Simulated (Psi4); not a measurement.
## Single-point calculation, with input and output: GaH3 (charge +1)

GaH3, charge +1, multiplicity 2, computed with PBE0/def2-TZVPP, UKS (Psi4 1.11).

The geometry is that of the parent species in another charge or spin state. The geometry comes from this level: GFN2-xTB.

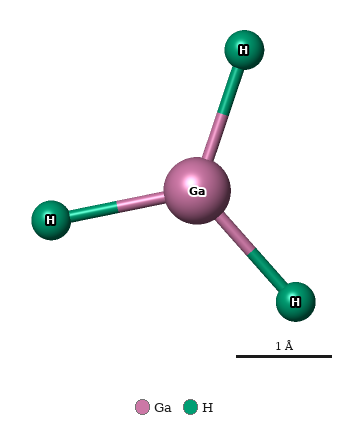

Figure 1. The structure as given in the input (ball-and-stick view, seen on its broad side). Sticks mark near contacts.

Input (input.dat)
```
memory 1.6 GB

molecule geom {
  1 2
  Ga    -0.000160     0.000060     0.001280
  H      1.566090    -0.029140     0.013370
  H     -0.757820     1.371010    -0.018620
  H     -0.808110    -1.341930     0.003970
  symmetry c1
  no_reorient
  no_com
}

set {
  basis                def2-TZVPP
  reference            uks
  puream               true
  e_convergence        1e-09
  d_convergence        1e-08
  scf_type             pk
  dft_radial_points    99
  dft_spherical_points 590
  maxiter              200
}

e, wfn = energy('pbe0', return_wfn=True)
```

Launched with:
```bash
psi4 -n 1 input.dat output.dat
```

Output
```
Psi4 1.11 release

  Memory set to   1.490 GiB by Python driver.

   => Loading Basis Set <=

    Name: DEF2-TZVPP
    Role: ORBITAL
    Keyword: BASIS

         ---------------------------------------------------------
                                   SCF
                              UKS Reference
                        1 Threads,   1525 MiB Core
         ---------------------------------------------------------

  ==> Geometry <==

    Molecular point group: c1
    Full point group: C1

    Geometry (in Angstrom), charge = 1, multiplicity = 2:

       Center              X                  Y                   Z               Mass
    ------------   -----------------  -----------------  -----------------  -----------------
         GA          -0.000160000000     0.000060000000     0.001280000000    68.925573500000
         H            1.566090000000    -0.029140000000     0.013370000000     1.007825032230
         H           -0.757820000000     1.371010000000    -0.018620000000     1.007825032230
         H           -0.808110000000    -1.341930000000     0.003970000000     1.007825032230

  Running in c1 symmetry.

  Rotational constants: A =      4.54504  B =      4.54307  C =      2.27210 [cm^-1]
  Rotational constants: A = 136256.96306  B = 136197.75258  C =  68115.76512 [MHz]
  Nuclear repulsion =   32.001201395424033

  Charge       = 1
  Multiplicity = 2
  Electrons    = 33
  Nalpha       = 17
  Nbeta        = 16

  ==> Algorithm <==

  SCF Algorithm Type is PK.
  DIIS enabled.
  MOM disabled.
  Fractional occupation disabled.
  Guess Type is SAD.
  Energy threshold   = 1.00e-09
  Density threshold  = 1.00e-08
  Integral threshold = 1.00e-12

  ==> Primary Basis <==

  Basis Set: DEF2-TZVPP
    Blend: DEF2-TZVPP
    Number of shells: 34
    Number of basis functions: 90
    Number of Cartesian functions: 100
    Spherical Harmonics?: true
    Max angular momentum: 3

  ==> DFT Potential <==

   => LibXC <=

    Version 7.1.2

   => Composite Functional: PBE0 <=

    PBE0 Hyb-GGA Exchange-Correlation Functional

    Deriv               =              1
    GGA                 =           TRUE
    Meta                =          FALSE

    Exchange Hybrid     =           TRUE
    MP2 Hybrid          =          FALSE

   => Exchange Functionals <=

    0.7500   Perdew, Burke & Ernzerhof

   => Exact (HF) Exchange <=

    0.2500               HF

   => Correlation Functionals <=

    1.0000   Perdew, Burke & Ernzerhof

   => LibXC Density Thresholds  <==

    XC_HYB_GGA_XC_PBEH:  1.00E-15

   => Molecular Quadrature <=

    Radial Scheme          =       TREUTLER
    Pruning Scheme         =           NONE
    Nuclear Scheme         =       TREUTLER

    Blocking Scheme        =         OCTREE
    BS radius alpha        =              1
    Pruning alpha          =              1
    Radial Points          =             99
    Spherical Points       =            590
    Total Points           =         223776
    Total Blocks           =           1649
    Max Points             =            256
    Max Functions          =             90
    Weights Tolerance      =       1.00E-15

  ==> Integral Setup <==

  Using in-core PK algorithm.
   Calculation information:
      Number of atoms:                   4
      Number of AO shells:              34
      Number of primitives:             62
      Number of atomic orbitals:       100
      Number of basis functions:        90

      Integral cutoff                 1.00e-12
      Number of threads:                 1

  Performing in-core PK
  Using 16773120 doubles for integral storage.
  We computed 177070 shell quartets total.
  Whereas there are 177310 unique shell quartets.

  ==> DiskJK: Disk-Based J/K Matrices <==

    J tasked:                  Yes
    K tasked:                  Yes
    wK tasked:                  No
    Memory [MiB]:              640
    Schwarz Cutoff:          1E-12

  Cached 100.0% of DFT collocation blocks in 0.492 [GiB].

  Minimum eigenvalue in the overlap matrix is 5.5792101441E-03.
  Reciprocal condition number of the overlap matrix is 1.2164592730E-03.
    Using symmetric orthogonalization.

  ==> Pre-Iterations <==

  SCF Guess: Superposition of Atomic Densities via on-the-fly atomic UHF (no occupation information).

   -------------------------
    Irrep   Nso     Nmo
   -------------------------
     A         90      90
   -------------------------
    Total      90      90
   -------------------------

  ==> Iterations <==

                        Total Energy        Delta E     RMS |[F,P]|

   @UKS iter SAD: -1922.97623374913019   -1.92298e+03   0.00000e+00
   @UKS iter   1: -1924.07426424866958   -1.09803e+00   3.60734e-02 DIIS/ADIIS
   @UKS iter   2: -1891.15249098097843    3.29218e+01   1.29662e-01 ADIIS
   @UKS iter   3: -1923.94037153795921   -3.27879e+01   4.19952e-02 DIIS/ADIIS
   @UKS iter   4: -1925.94917057854514   -2.00880e+00   6.13712e-04 DIIS/ADIIS
   @UKS iter   5: -1925.95105190569916   -1.88133e-03   2.45995e-04 DIIS/ADIIS
   @UKS iter   6: -1925.95147508968239   -4.23184e-04   1.05957e-04 DIIS/ADIIS
   @UKS iter   7: -1925.95155613954967   -8.10499e-05   1.89957e-05 DIIS
   @UKS iter   8: -1925.95156230389489   -6.16435e-06   1.60794e-05 DIIS
   @UKS iter   9: -1925.95156433005195   -2.02616e-06   5.64874e-06 DIIS
   @UKS iter  10: -1925.95156541963206   -1.08958e-06   6.36356e-06 DIIS
   @UKS iter  11: -1925.95156632069484   -9.01063e-07   5.79411e-06 DIIS
   @UKS iter  12: -1925.95157058164045   -4.26095e-06   3.69267e-06 DIIS
   @UKS iter  13: -1925.95157283527647   -2.25364e-06   1.44463e-06 DIIS
   @UKS iter  14: -1925.95157314124685   -3.05970e-07   3.25873e-07 DIIS
   @UKS iter  15: -1925.95157315699657   -1.57497e-08   6.00622e-08 DIIS
   @UKS iter  16: -1925.95157315704569   -4.91127e-11   1.69445e-08 DIIS
   @UKS iter  17: -1925.95157315705001   -4.32010e-12   4.17390e-09 DIIS
  Energy and wave function converged.

  ==> Post-Iterations <==

   Electrons on quadrature grid:
      Nalpha   =   17.0000000268 ; deviation = 2.683e-08
      Nbeta    =   16.0000000046 ; deviation = 4.590e-09
      Ntotal   =   33.0000000314 ; deviation = 3.142e-08

   @Spin Contamination Metric:   1.046584816E-02
   @S^2 Expected:                7.500000000E-01
   @S^2 Observed:                7.604658482E-01
   @S   Expected:                5.000000000E-01
   @S   Observed:                5.000000000E-01

    Orbital Energies [Eh]
    ---------------------

    Alpha Occupied:

       1A   -373.207014     2A    -46.353447     3A    -41.067624
       4A    -41.066309     5A    -41.063263     6A     -5.864151
       7A     -4.135086     8A     -4.132723     9A     -4.122913
      10A     -1.166426    11A     -1.160909    12A     -1.154819
      13A     -1.153224    14A     -1.152687    15A     -0.785593
      16A     -0.650953    17A     -0.588221

    Alpha Virtual:

      18A     -0.308829    19A     -0.219116    20A     -0.160273
      21A     -0.152346    22A     -0.067248    23A     -0.057002
      24A     -0.040349    25A     -0.027525    26A     -0.011727
      27A      0.035846    28A      0.090758    29A      0.109602
      30A      0.120529    31A      0.149638    32A      0.218693
      33A      0.239740    34A      0.336499    35A      0.416019
      36A      0.467820    37A      0.473935    38A      0.574683
      39A      0.578880    40A      0.622162    41A      0.640822
      42A      0.654541    43A      0.761686    44A      0.770663
      45A      0.792297    46A      0.801122    47A      0.882833
      48A      0.914016    49A      0.955985    50A      0.969718
      51A      1.059682    52A      1.178350    53A      1.222465
      54A      1.257477    55A      1.984596    56A      1.990647
      57A      2.004476    58A      2.044046    59A      2.058868
      60A      2.164903    61A      2.261526    62A      2.284212
      63A      2.851747    64A      2.875823    65A      2.892529
      66A      2.969497    67A      2.994437    68A      3.016876
      69A      3.025270    70A      3.143317    71A      3.148160
      72A      3.202229    73A      3.263500    74A      3.298164
      75A      3.317418    76A      3.448571    77A      3.533729
      78A      3.536095    79A      3.556378    80A      3.557151
      81A      3.569793    82A      3.648261    83A      3.683310
      84A      3.689157    85A      3.737737    86A      4.017915
      87A      4.070860    88A      4.317250    89A      4.381585
      90A      5.643498

    Beta Occupied:

       1A   -373.206660     2A    -46.352809     3A    -41.067380
       4A    -41.064390     5A    -41.062728     6A     -5.862864
       7A     -4.134950     8A     -4.128783     9A     -4.121820
      10A     -1.161738    11A     -1.159249    12A     -1.152724
      13A     -1.152330    14A     -1.149276    15A     -0.725716
      16A     -0.561387

    Beta Virtual:

      17A     -0.499329    18A     -0.304638    19A     -0.183169
      20A     -0.145313    21A     -0.131605    22A     -0.055387
      23A     -0.038138    24A     -0.036749    25A     -0.008911
      26A     -0.007763    27A      0.037387    28A      0.100791
      29A      0.130157    30A      0.130770    31A      0.169586
      32A      0.250601    33A      0.251957    34A      0.373432
      35A      0.466557    36A      0.481033    37A      0.486214
      38A      0.577000    39A      0.589646    40A      0.633337
      41A      0.665369    42A      0.671700    43A      0.779856
      44A      0.780995    45A      0.816605    46A      0.823716
      47A      0.902938    48A      0.932021    49A      0.970884
      50A      0.980329    51A      1.075512    52A      1.198385
      53A      1.256973    54A      1.269940    55A      1.992935
      56A      1.997266    57A      2.003091    58A      2.067823
      59A      2.067894    60A      2.249815    61A      2.292146
      62A      2.302920    63A      2.884175    64A      2.921325
      65A      2.979410    66A      2.997141    67A      3.041189
      68A      3.052410    69A      3.059805    70A      3.204279
      71A      3.214172    72A      3.234079    73A      3.307078
      74A      3.325118    75A      3.376317    76A      3.513693
      77A      3.562589    78A      3.575120    79A      3.586861
      80A      3.597065    81A      3.625485    82A      3.688151
      83A      3.704370    84A      3.751912    85A      3.764582
      86A      4.070200    87A      4.110215    88A      4.377835
      89A      4.400346    90A      5.651942

    Final Occupation by Irrep:
              A
    DOCC [    16 ]
    SOCC [     1 ]
    NA   [    17 ]
    NB   [    16 ]

  @UKS Final Energy: -1925.95157315705001

   => Energetics <=

    Nuclear Repulsion Energy =             32.0012013954240331
    One-Electron Energy =               -2739.1060537573257534
    Two-Electron Energy =                 838.1991017609665278
    DFT Exchange-Correlation Energy =     -57.0458225561151338
    Empirical Dispersion Energy =           0.0000000000000000
    VV10 Nonlocal Energy =                  0.0000000000000000
    Total Energy =                      -1925.9515731570500066

  UHF NO Occupations:
  HONO-2 :   15  A 1.9990230
  HONO-1 :   16  A 1.9957696
  HONO-0 :   17  A 1.0000000
  LUNO+0 :   18  A 0.0042304
  LUNO+1 :   19  A 0.0009770
  LUNO+2 :   20  A 0.0000184
  LUNO+3 :   21  A 0.0000082

Computation Completed

Properties will be evaluated at   0.000000,   0.000000,   0.000000 [a0]

Properties computed using the SCF density matrix

 Multipole Moments:

 ------------------------------------------------------------------------------------
     Multipole            Electronic (a.u.)      Nuclear  (a.u.)        Total (a.u.)
 ------------------------------------------------------------------------------------

 L = 1.  Multiply by 2.5417464519 to convert [e a0] to [Debye]
 Dipole X            :          0.5536317           -0.0090707            0.5445610
 Dipole Y            :         -0.0150206            0.0034015           -0.0116191
 Dipole Z            :         -0.0648652            0.0725655            0.0077003
 Magnitude           :                                                    0.5447393

 ------------------------------------------------------------------------------------

	total time  =         13 seconds =       0.22 minutes

    Psi4 run time: 0:00:12.59
```

Summary

- outcome: converged
- total energy: −1925.951573 hartree
- basis functions: 90
- ⟨S²⟩: 0.760
- hardware: 1 thread of Intel Xeon (Granite Rapids), 128 GiB of memory available, shared host
- wall time: 14 s
- peak memory: 0.88 GiB
